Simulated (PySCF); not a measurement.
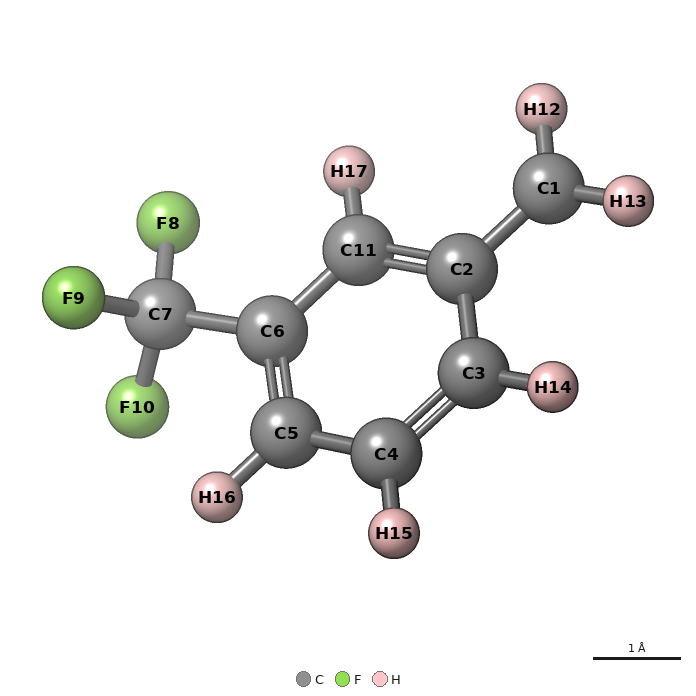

Orthographic view. Atoms fade into the background with distance from the viewer. State: charge +1, singlet. Computed geometry: PBE0-D3(BJ)/def2-SVP optimisation. No frequency run is at hand to confirm it as a minimum.

Write a MOL file (V2000) with the atoms in numerical order, bonds sorted by atom number with the orders drawn, and coordinates in the frame of the picture: x right, y up, z towards the viewer, origin at the mean position.

```
C8H6F3
                    3D

 17 17  0  0  0  0  0  0  0  0999 V2000
    2.2600    1.5200    0.3000 C   0  0  0  0  0  0  0  0  0  0  0  0
    1.2500    0.5900    0.3100 C   0  0  0  0  0  0  0  0  0  0  0  0
    1.3900   -0.6100    1.0900 C   0  0  0  0  0  0  0  0  0  0  0  0
    0.3800   -1.5500    1.0900 C   0  0  0  0  0  0  0  0  0  0  0  0
   -0.7800   -1.3100    0.3400 C   0  0  0  0  0  0  0  0  0  0  0  0
   -0.9400   -0.1300   -0.4300 C   0  0  0  0  0  0  0  0  0  0  0  0
   -2.2400    0.0700   -1.2000 C   0  0  0  0  0  0  0  0  0  0  0  0
   -2.1400    1.1200   -2.0000 F   0  0  0  0  0  0  0  0  0  0  0  0
   -3.2400    0.2600   -0.3500 F   0  0  0  0  0  0  0  0  0  0  0  0
   -2.5000   -1.0100   -1.9300 F   0  0  0  0  0  0  0  0  0  0  0  0
    0.0600    0.8100   -0.4500 C   0  0  0  0  0  0  0  0  0  0  0  0
    2.1800    2.4400   -0.2900 H   0  0  0  0  0  0  0  0  0  0  0  0
    3.1800    1.3800    0.8800 H   0  0  0  0  0  0  0  0  0  0  0  0
    2.3000   -0.7800    1.6700 H   0  0  0  0  0  0  0  0  0  0  0  0
    0.4700   -2.4700    1.6700 H   0  0  0  0  0  0  0  0  0  0  0  0
   -1.5800   -2.0500    0.3300 H   0  0  0  0  0  0  0  0  0  0  0  0
   -0.0500    1.7200   -1.0500 H   0  0  0  0  0  0  0  0  0  0  0  0
  1  2  1  0
  1 12  1  0
  1 13  1  0
  2  3  1  0
  2 11  2  0
  3  4  2  0
  3 14  1  0
  4  5  1  0
  4 15  1  0
  5  6  2  0
  5 16  1  0
  6  7  1  0
  6 11  1  0
  7  8  1  0
  7  9  1  0
  7 10  1  0
 11 17  1  0
M  CHG  1   1   1
M  END
```

The PBE0-D3(BJ)/def2-SVP geometry optimisation behind this (17 atoms in its input) took 3.1 min of wall time on one thread of Intel Xeon Platinum 8488C, with a peak memory of 0.76 GiB. The host was shared, so the time is rough.
